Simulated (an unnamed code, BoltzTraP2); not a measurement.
## Carriers in CdBr2 (invented, fluorite type)

Wanted: the gap, valleys, effective masses and constant-relaxation-time transport of CdBr2 (invented, fluorite type).

Main program and level: unnamed code; DFT PBE, scalar-relativistic, plane waves, PAW.

### Step 1. Starting point

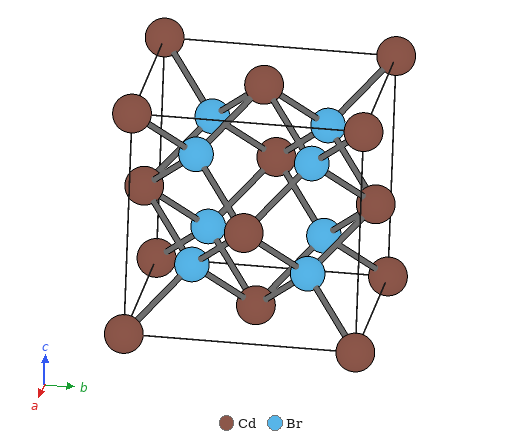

The cell as given, slightly off an axis (cadmium brown, bromine blue). This picture shows the conventional cell, with its axes. Some periodic images of atoms are drawn too.

### Step 2. A first look on a coarse mesh

A coarse mesh with broad smearing shows cheaply whether there is a gap and how far the cell is from rest. The later settings follow from it.

input.yaml reads:

```yaml
crystal:
  lattice:
    - [0.0, 3.49459, 3.49459]
    - [3.49459, 0.0, 3.49459]
    - [3.49459, 3.49459, 0.0]
  atoms:
    - { symbol: Cd, position: [0.0, 0.0, 0.0] }
    - { symbol: Br, position: [0.25, 0.25, 0.25] }
    - { symbol: Br, position: [0.75, 0.75, 0.75] }
kpoints:
  mp_grid: { grid: [4, 4, 4] }
hamiltonian:
  xc: pbe
scf:
  occupations: { method: gaussian, width: 0.1 }
output:
  forces: true
  stress: true
  eigenvalues: true
```

Run with:

```
$ dft run input.yaml --threads 2 --pin off --max-ram 5120MiB --backend cpu --events-out ev --progress --plain --runs-dir out
```

Numbers of over 12 decimals in the logs are rounded to 6 here.

Output:

```text
Engine: dft, aarch64-unknown-linux-gnu
Pseudopotentials: kind: paw
Pseudopotential: Cd, paw, valence charge 20, recommended cutoff 420 eV (normal), Cd.paw
Pseudopotential: Br, paw, valence charge 7, recommended cutoff 420 eV (normal), Br.paw
Functional definition: PBE
  parameter kappa = 0.804
  parameter beta = 0.066725
  exchange = pbe_x(kappa = kappa, mu = beta*pi^2/3)
  correlation = pbe_c(beta = beta)
Crystal: 3 atoms, lattice volume = 85.353 Å³
Basis set: ecut = 420 eV, 1687 PW (Γ), exchange–correlation on 72×72×72 points (8 copies of the dense FFT grid, shifted against one another)
Bands: 21, of which v1, the nominal top of the filled ones, is band 17 counted from 1 (16 counted from 0)
Symmetry: 48 space group operations
Space group: Fm-3m (ITA 225), of the structure as read, at distance tolerance 4.4e-5 Å
k-points: 8 of 64
Non-local potential: Cd, projectors of the file, l = 0: 3, l = 1: 2, l = 2: 2, l = 3: 1
Non-local potential: Br, projectors of the file, l = 0: 2, l = 1: 2, l = 2: 2
PAW form: soft (Blöchl's): semilocal exchange-correlation on the pseudo side does not see the compensation charge
PAW one-centre angular grid: Cd, 590 points (default); XC on 64 Gauss nodes
PAW one-centre angular grid: Br, 110 points (default); XC on 64 Gauss nodes
Initial density: superposition of atomic densities (neutral atoms: chi_scale 0, normalization atom), corrected by the library's trained network
Initial wavefunctions: pseudopotential atomic-orbital guess
Functional: x = pbe(κ = 0.804, μ = 0.219515), c = pbe(β = 0.066725)
SCF iter   1: F=—  HF=-13822.556317 eV  |F-HF|=—  |Δ(HF+E_count)|=         —  Δρ=1.14e-3  dr2=1.33e-3  ethr=1.77e-3  ⟨swp⟩=5.9  Hψ=772  notcnv=0
preconditioner: auto → none  [insulator: Δε(μ)=0.273 eV  Ē_g=11.451 eV  σ=0.100 eV  W_gap=0.93  n_scr=14 (ndim 8)  ℏωp=20.5 eV  f_vac=0.092  D(μ)=0.13/eV (n_scr^D=0)  ε∞_Penn≈4.2]
SCF iter   2: F=—  HF=-13822.556719 eV  |F-HF|=—  |Δ(HF+E_count)|=   4.02e-4  Δρ=3.00e-4  dr2=9.35e-5  ethr=3.90e-6  ⟨swp⟩=3.5  Hψ=433  notcnv=0
SCF iter   3: F=—  HF=-13822.556790 eV  |F-HF|=—  |Δ(HF+E_count)|=   7.18e-5  Δρ=1.70e-4  dr2=1.65e-5  ethr=2.75e-7  ⟨swp⟩=2.4  Hψ=264  notcnv=0
SCF iter   4: F=—  HF=-13822.556829 eV  |F-HF|=—  |Δ(HF+E_count)|=   3.81e-5  Δρ=8.87e-5  dr2=6.21e-6  ethr=4.85e-8  ⟨swp⟩=2.0  Hψ=299  notcnv=0
SCF iter   5: F=—  HF=-13822.556835 eV  |F-HF|=—  |Δ(HF+E_count)|=   6.01e-6  Δρ=1.74e-5  dr2=1.81e-7  ethr=1.83e-8  ⟨swp⟩=2.0  Hψ=246  notcnv=0
SCF iter   6: F=-13822.556835 eV  HF=-13822.556835 eV  |F-HF|=2.12e-9  |Δ(HF+E_count)|=   5.45e-7  Δρ=2.66e-6  dr2=6.24e-9  ethr=2.94e-10  ⟨swp⟩=6.2  Hψ=784  notcnv=0
SCF 1 converged in 6 iterations: F = -13822.556835 eV  dr2 = 6.24e-9
  greatest PAW one-centre occupation: 1.000 electrons in one spin orbital (limit 2), on the Cd atom at site 0 (counted from 0), in its partial waves of l = 0
SCF converged after 6 iterations
Free energy (F): -13822.556835 eV
Harris-Foulkes:  -13822.556835 eV  (|F-HF|=2.12e-9)
Internal energy: -13822.556034 eV  (E = F + TS)
E sigma→0 (E₀):  -13822.556435 eV
Entropy (-TS):   -0.000801 eV (-0.267 meV/atom)
Fermi energy:    5.356617 eV
--- Per-component energies (eV) ---
  E_band       = -559.630370
  E_kinetic    = 770.249825
  E_local      = -4610.536057  (includes V_loc(G=0)·N_el)
  E_nonlocal   = 176.220105
  E_hartree    = 2048.705012
  E_xc         = -703.655908
  E_vxc        = -426.014494  (∫ρ·V_xc dr)
  E_paw        = -8578.832614  (= ΣΔE_a)
  E_vpaw       = -566.954155  (= ΣTr[D̂ρ^β])
  E_aug_tail   = 0.000014  (compensation charges beyond the density's cutoff)
  E_ewald      = -2924.706409
  E_smearing   = -0.000801  (= −TS)
  E_closure    = 0.000000  (closes the sum)
  Σ components = -13822.556835   (vs F -13822.556835, Δ=0.00e0)
--- Forces (eV/Å), atoms counted from 1 ---
  atom   1  Cd    -0.00000000     0.00000000     0.00000000
  atom   2  Br    -0.00000000     0.00000000    -0.00000000
  atom   3  Br     0.00000000     0.00000000     0.00000000
  max |Σ_I F_I| component: 9.25e-18 eV/Å
--- Stress (GPa, compression-positive) ---
        0.355332      -0.000000       0.000000
       -0.000000       0.355332       0.000000
        0.000000      -0.000000       0.355332
  P = ⅓ Tr σ = 0.3553 GPa (3.553 kbar)
--- Band table (eV; the first three rows and the last of 8) ---
  k-point 0: bands = [... 13 lower, 3.1185, 4.3132, 4.3132, 4.3132, 5.4562, 9.9534, 9.9534, 9.9534]
  k-point 1: bands = [... 13 lower, 3.0707, 3.2863, 4.0105, 4.0105, 7.2386, 10.5428, 10.7633, 10.7633]
  k-point 2: bands = [... 13 lower, 3.0627, 3.0627, 3.6927, 3.6927, 8.1091, 12.0108, 12.0108, 12.0968]
  k-point 7: bands = [... 13 lower, 3.1855, 3.1855, 5.0444, 5.1843, 7.6432, 11.5903, 12.0293, 12.0293]
```

Elapsed: 0.7 s, on 2 threads of Arm Neoverse V1, shared host; peak memory 0.31 GiB; 1.3 s of CPU time.

A gap read on the k-mesh alone can miss the band edges.

Numbers from this step:

- free energy: -13822.5568 eV
- energy at zero smearing: -13822.5564 eV
- smearing term TS: 8.01e-4 eV
- pressure: 0.3553 GPa
- energy per atom: -4607.5188 eV
- volume per atom: 28.45 Å³
- VBM k: 0, -0.5, -0.5
- CBM k: 0, 0, 0
- gap on the ground-state mesh: 0.2600 eV
- direct gap on the ground-state mesh: 1.143 eV

The cell starts near rest (0.4 GPa), and the mesh shows a gap of 0.26 eV.

### Step 3. Relaxing the structure

Band edges move by tens of meV for each per cent of volume, so cell and ions are relaxed before anything is read from the bands.

input.yaml, the sections that differ from step 2:

```yaml
kpoints:
  mp_grid: { grid: [10, 10, 10] }
scf:
  occupations: { method: gaussian, width: 0.01 }
relax:
  adjacent_minimum: "off"
  f_tol: 0.005
  max_steps: 80
  cell: { stress_tol: 0.05 }
# crystal, hamiltonian, output: as in step 2
```

Output:

```text
[...]
Crystal: 3 atoms, lattice volume = 85.353 Å³
Basis set: ecut = 420 eV, 1687 PW (Γ), exchange–correlation on 72×72×72 points (8 copies of the dense FFT grid, shifted against one another)
Bands: 21, of which v1, the nominal top of the filled ones, is band 17 counted from 1 (16 counted from 0)
Symmetry: 48 space group operations
[...]
k-points: 47 of 1000
[...]
SCF iter   1: F=—  HF=-13822.563270 eV  |F-HF|=—  |Δ(HF+E_count)|=         —  Δρ=1.10e-3  dr2=1.13e-3  ethr=1.77e-3  ⟨swp⟩=6.3  Hψ=4672  notcnv=0
[...]
SCF iter   6: F=-13822.564151 eV  HF=-13822.564151 eV  |F-HF|=5.58e-9  |Δ(HF+E_count)|=   7.39e-7  Δρ=3.88e-6  dr2=1.20e-8  ethr=2.94e-10  ⟨swp⟩=6.2  Hψ=4657  notcnv=0
SCF 1 converged in 6 iterations: F = -13822.564151 eV  dr2 = 1.20e-8
[...]
relax step   1: F+E_penalty+E_count = -13822.56415145 eV  Δ(F+E_penalty+E_count) = +0.000e0 eV  max|allowed force component| = 3.084e-18 eV/Å  Δτ_max = 0.0000 Å  P = +0.354 GPa  Ω = 85.353 Å³  (6 SCF iters, dr2 threshold 1.00e-7 eV, accepted)
Crystal: 3 atoms, lattice volume = 86.168 Å³
[...]
iter 1 solved again at ethr=1.36e-6 eV; its pass at ethr=3.10e-3 eV (dr2=4.63e-4 eV) is discarded
[...]
SCF iter   5: F=-13822.564847 eV  HF=-13822.564847 eV  |F-HF|=2.63e-9  |Δ(HF+E_count)|=  9.53e-10  Δρ=3.72e-6  dr2=1.14e-8  ethr=8.82e-10  ⟨swp⟩=4.9  Hψ=4042  notcnv=0
SCF 2 converged in 5 iterations: F = -13822.564847 eV  dr2 = 1.14e-8
relax step   2: F+E_penalty+E_count = -13822.56484688 eV  Δ(F+E_penalty+E_count) = -6.954e-4 eV  max|allowed force component| = 4.318e-17 eV/Å  Δτ_max = 0.0000 Å  P = -0.021 GPa  Ω = 86.168 Å³  energy of the carried Pulay correction = -1.426e-4 eV  (5 SCF iters, dr2 threshold 3.00e-7 eV, accepted)
[...]
SCF iter   5: F=-13822.564983 eV  HF=-13822.564983 eV  |F-HF|=7.28e-12  |Δ(HF+E_count)|=  1.64e-11  Δρ=1.15e-7  dr2=4.52e-12  ethr=1.00e-12  ⟨swp⟩=5.3  Hψ=5357  notcnv=0
SCF 3 converged in 5 iterations: F = -13822.564983 eV  dr2 = 4.52e-12
relax step   3: F+E_penalty+E_count = -13822.56498348 eV  Δ(F+E_penalty+E_count) = -1.366e-4 eV  max|allowed force component| = 4.857e-17 eV/Å  Δτ_max = 0.0000 Å  P = -0.022 GPa  Ω = 86.168 Å³  stress off target by 2.16e-2 GPa  SCF on the basis re-selected at this cell (its energy is not comparable with the rows above)  (5 SCF iters)
basis re-selected at this cell: Δ(F+E_penalty+E_count) = -1.366e-4 eV, ΔP = -0.001 GPa vs the last step (what re-selecting the basis moved, of the pressure what is left beyond the Pulay correction that the steps carried, after the strain that the cell walked since its last selection, with what the two solves' SCF thresholds leave and, on support functions, any second-order correction that the steps lacked; it is no m [...]
SCF converged after 5 iterations
Free energy (F): -13822.564983 eV
[...]
Internal energy: -13822.564983 eV  (E = F + TS)
E sigma→0 (E₀):  -13822.564983 eV
Fermi energy:    5.192094 eV
[...]
--- Stress (GPa, compression-positive) ---
       -0.021581      -0.000000      -0.000000
       -0.000000      -0.021581      -0.000000
       -0.000000      -0.000000      -0.021581
  P = ⅓ Tr σ = -0.0216 GPa (-0.216 kbar)
--- Band table (eV; the first three rows and the last of 47) ---
  k-point 0: bands = [... 13 lower, 3.0188, 4.2032, 4.2032, 4.2032, 5.3133, 9.8486, 9.8486, 9.8486]
  k-point 1: bands = [... 13 lower, 3.0083, 3.7823, 4.1462, 4.1462, 5.8782, 9.8909, 9.9857, 9.9857]
  k-point 2: bands = [... 13 lower, 2.9856, 3.3358, 3.9971, 3.9971, 6.7200, 10.1513, 10.3760, 10.3760]
  k-point 46: bands = [... 13 lower, 2.6569, 3.5652, 4.9206, 5.0577, 7.4395, 11.4461, 11.5986, 12.2938]
--- Relaxed structure (2 steps of the walk, 2 accepted, 1 SCFs on fresh bases) ---
  F+E_penalty+E_count = -13822.56498348 eV   max|allowed force component| = 4.857e-17 eV/Å   (the final SCF, on the basis selected at the relaxed cell)
  cell:  # Å, volume = 86.1684 Å³
    - [0, 3.505683, 3.505683]
    - [3.505683, 0, 3.505683]
    - [3.505683, 3.505683, 0]
  atoms:
    - { symbol: Cd, position: [0, 0, 0] }
    - { symbol: Br, position: [0.25, 0.25, 0.25] }
    - { symbol: Br, position: [0.75, 0.75, 0.75] }
```

The job ended after 8.8 s (2 threads; peak memory 0.4 GiB; 17 s of CPU time).

Step by step:

| step | energy less that of the first step (eV) | largest force component (eV/Å) | pressure (GPa) | volume (Å³) |
| --- | --- | --- | --- | --- |
| 1 | 0.0000 | 0.0000 | 0.35 | 85.35 |
| 2 | -0.0007 | 0.0000 | -0.02 | 86.17 |
| 3* | -0.0008 | 0.0000 | -0.02 | 86.17 |

Relaxation steps marked * repeat the geometry before them on a plane-wave basis chosen anew for their cell, so energy and pressure can jump there.

The run keeps the 48 symmetry operations that it works with, so distortions that break them were not tested.

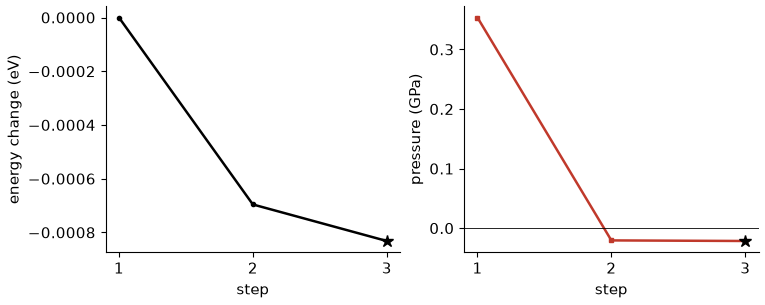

Energy and pressure along the relaxation. Stars mark steps on a basis chosen anew.

| conventional cell, symmetrised | before | after | change |
| --- | --- | --- | --- |
| a (Å) | 6.989 | 7.011 | +0.3 % |
| b (Å) | 6.989 | 7.011 | +0.3 % |
| c (Å) | 6.989 | 7.011 | +0.3 % |
| volume (Å³/atom) | 28.45 | 28.72 | +1.0 % |

Final coordinates:

```
Cd Br
1.0
     0.00000    3.50568    3.50568
     3.50568    0.00000    3.50568
     3.50568    3.50568    0.00000
Cd Br
1 2
Direct
  0.00000 0.00000 0.00000
  0.25000 0.25000 0.25000
  0.75000 0.75000 0.75000
```

Numbers from this step:

```
free energy                         : -13822.5650 eV
pressure                            : -0.02158 GPa
energy per atom                     : -4607.5217 eV
volume per atom                     : 28.72 Å³
gap on the ground-state mesh        : 0.2428 eV
direct gap on the ground-state mesh : 1.110 eV
```

The relaxation ends with a pressure of -0.02 GPa.

### Step 4. Tighter thresholds

The runs that follow take small differences, which need a base closer to rest than an ordinary relaxation gives.

input.yaml, the sections that differ from step 3:

```yaml
crystal:
  lattice:
    - [0.0, 3.5056831639, 3.5056831639]
    - [3.5056831639, 0.0, 3.5056831639]
    - [3.5056831639, 3.5056831639, 0.0]
  atoms:
    - { symbol: Cd, position: [0.0, 0.0, 0.0] }
    - { symbol: Br, position: [0.25, 0.25, 0.25] }
    - { symbol: Br, position: [0.75, 0.75, 0.75] }
relax:
  adjacent_minimum: "off"
  f_tol: 0.001
  max_steps: 60
  cell: { stress_tol: 0.01 }
# kpoints, hamiltonian, scf, output: as in step 3
```

Output:

```text
[...]
Crystal: 3 atoms, lattice volume = 86.168 Å³
Basis set: ecut = 420 eV, 1687 PW (Γ), exchange–correlation on 72×72×72 points (8 copies of the dense FFT grid, shifted against one another)
Bands: 21, of which v1, the nominal top of the filled ones, is band 17 counted from 1 (16 counted from 0)
Symmetry: 48 space group operations
[...]
k-points: 47 of 1000
[...]
k-point 46: bands = [... 13 lower, 2.6621, 3.5713, 4.9279, 5.0653, 7.4482, 11.4553, 11.6052, 12.3031]
--- Relaxed structure (2 steps of the walk, 2 accepted, 1 SCFs on fresh bases) ---
[...]
cell:  # Å, volume = 86.1183 Å³
    - [0, 3.505003, 3.505003]
    - [3.505003, 0, 3.505003]
    - [3.505003, 3.505003, 0]
  atoms:
    - { symbol: Cd, position: [0, 0, 0] }
    - { symbol: Br, position: [0.250000, 0.250000, 0.250000] }
    - { symbol: Br, position: [0.750000, 0.750000, 0.750000] }
[key lines of the parts left out:]
SCF converged after 6 iterations
Free energy (F): -13822.564991 eV
Fermi energy:    5.200220 eV
P = ⅓ Tr σ = 0.0008 GPa (0.008 kbar)
```

It took 8.6 s on 2 threads; peak memory 0.4 GiB; 17 s of CPU time.

Little changed from the start: no atom moved by 0.005 Å and no cell edge by 0.1 %.

Numbers from this step:

- pressure: 8.49e-4 GPa
- volume per atom: 28.71 Å³
- gap on the ground-state mesh: 0.2441 eV
- direct gap on the ground-state mesh: 1.112 eV

Between step 3 and this run (other force threshold) the value for the gap on the ground-state mesh moves from 0.243 eV to 0.244 eV.

### Step 5. Bands over the whole zone

A mesh of 14×14×14 points at fixed density shows where the extrema lie and feeds the interpolation.

input.yaml reads:

```yaml
crystal:
  lattice:
    - [0.0, 3.5050034035, 3.5050034035]
    - [3.5050034035, 0.0, 3.5050034035]
    - [3.5050034035, 3.5050034035, 0.0]
  atoms:
    - { symbol: Cd, position: [0.0, 0.0, 0.0] }
    - { symbol: Br, position: [0.25, 0.25, 0.25] }
    - { symbol: Br, position: [0.75, 0.75, 0.75] }
kpoints:
  mp_grid: { grid: [10, 10, 10] }
  band_path:
    path:
      - [[0.0, 0.0, 0.0], [0.5, 0.0, 0.5], [0.625, 0.25, 0.625]]
      - [[0.375, 0.375, 0.75], [0.0, 0.0, 0.0], [0.5, 0.5, 0.5], [0.5, 0.25, 0.75], [0.5, 0.0, 0.5]]
    npoints: 8
hamiltonian:
  xc: pbe
scf:
  occupations: { method: gaussian, width: 0.01 }
  n_extra_bands: 9
output:
  eigenvalues: true
  boltztrap: { nscf_kmesh: [14, 14, 14] }
checkpoint:
  read: start.run
  write: ck
  compress: false
  write_wavefunctions: false
  write_every: 100000
```

Output:

```text
Warning: checkpoint.read: basis.xc_grid differs: saved 2, current 1 (points along each axis for each point of the dense box; where the key is left out runs that use forces, runs that use the stress, dielectric runs by a finite field, finite-displacement phonons, runs of phonons.displacement_patterns under a GGA or a meta-GGA, phonons by method: dfpt, dielectric runs by the response, runs on support functions, runs on [...]
[...]
Crystal: 3 atoms, lattice volume = 86.118 Å³
Basis set: ecut = 420 eV, 1687 PW (Γ)
Bands: 26, of which v1, the nominal top of the filled ones, is band 17 counted from 1 (16 counted from 0)
Symmetry: 48 space group operations
[...]
k-points: 47 of 1000
[...]
SCF iter   2: F=-13822.565097 eV  HF=-13822.565097 eV  |F-HF|=1.27e-11  |Δ(HF+E_count)|=   1.09e-8  Δρ=4.31e-7  dr2=1.08e-10  ethr=1.07e-12  ⟨swp⟩=6.7  Hψ=5150  notcnv=0
SCF 1 converged in 2 iterations: F = -13822.565097 eV  dr2 = 1.08e-10
[...]
NSCF: frozen V_eff on 50 k-points
[...]
SCF converged after 2 iterations
Free energy (F): -13822.565097 eV
[...]
Internal energy: -13822.565097 eV  (E = F + TS)
E sigma→0 (E₀):  -13822.565097 eV
Fermi energy:    5.200239 eV
[...]
--- Band table (eV; the first three rows and the last of 47) ---
  k-point 0: bands = [... 13 lower, 3.0247, 4.2097, 4.2097, 4.2097, 5.3221, 9.8550, 9.8550, 9.8550, ... 5 higher]
  k-point 1: bands = [... 13 lower, 3.0142, 3.7890, 4.1527, 4.1527, 5.8871, 9.8975, 9.9923, 9.9923, ... 5 higher]
  k-point 2: bands = [... 13 lower, 2.9913, 3.3422, 4.0035, 4.0035, 6.7292, 10.1584, 10.3829, 10.3829, ... 5 higher]
  k-point 46: bands = [... 13 lower, 2.6622, 3.5713, 4.9279, 5.0653, 7.4482, 11.4553, 11.6053, 12.3031, ... 5 higher]
```

The job ended after 7.8 s (2 threads; peak memory 0.37 GiB).

Numbers from this step:

```yaml
free_energy: -13822.5651 eV
gap_on_the_ground_state_mesh: 0.2442 eV
```

The electronic bands at the labelled points (eV, zero at the Fermi level of the run; v1 is the highest filled band, c1 the lowest empty one):

| point | v4 | v3 | v2 | v1 | c1 | c2 | c3 | c4 |
| --- | --- | --- | --- | --- | --- | --- | --- | --- |
| Γ | -2.18 | -0.99 | -0.99 | -0.99 | 0.12 | 4.66 | 4.66 | 4.66 |
| X | -3.41 | -0.28 | -0.28 | -0.12 | 1.75 | 5.01 | 7.80 | 8.25 |
| U | -3.13 | -1.06 | -0.66 | -0.18 | 2.21 | 6.15 | 6.82 | 7.52 |
| jump to K | -3.13 | -1.06 | -0.66 | -0.18 | 2.21 | 6.15 | 6.82 | 7.52 |
| Γ | -2.18 | -0.99 | -0.99 | -0.99 | 0.12 | 4.66 | 4.66 | 4.66 |
| L | -2.22 | -2.22 | -1.61 | -1.61 | 2.76 | 6.68 | 6.68 | 6.76 |
| W | -2.10 | -2.10 | -0.27 | -0.14 | 2.31 | 6.29 | 6.69 | 6.69 |
| X | -3.41 | -0.28 | -0.28 | -0.12 | 1.75 | 5.01 | 7.80 | 8.25 |

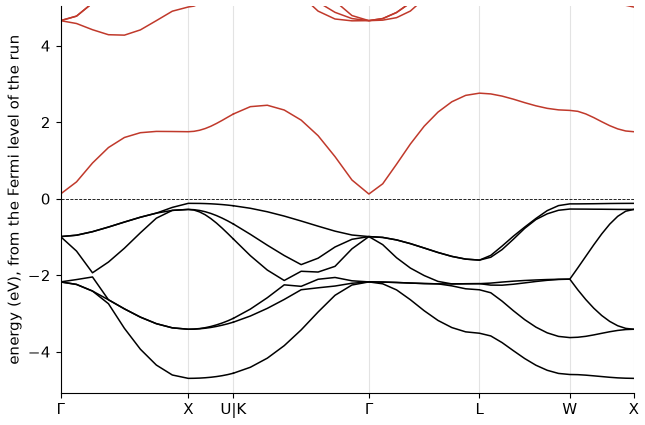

Electronic bands along the path; lines of filled and empty bands in two colours.

The path shows an indirect gap of 0.24 eV (valence top at X, conduction bottom at Γ). The least direct gap is 1.11 eV.

(Part 1 of 2 ends here.)

[Launcher and loader lines and one remark on files are left out of these logs.]

[Logs are printed without paths, hosts, clocks, repeated set-up lines and the standing remarks that a program may print on its own settings, such as how far it seeks lower states.]

[Hosts, paths, dates, database ids (printed as entryN), source tags and the programs' standing remarks are cut or masked in the printed files.]
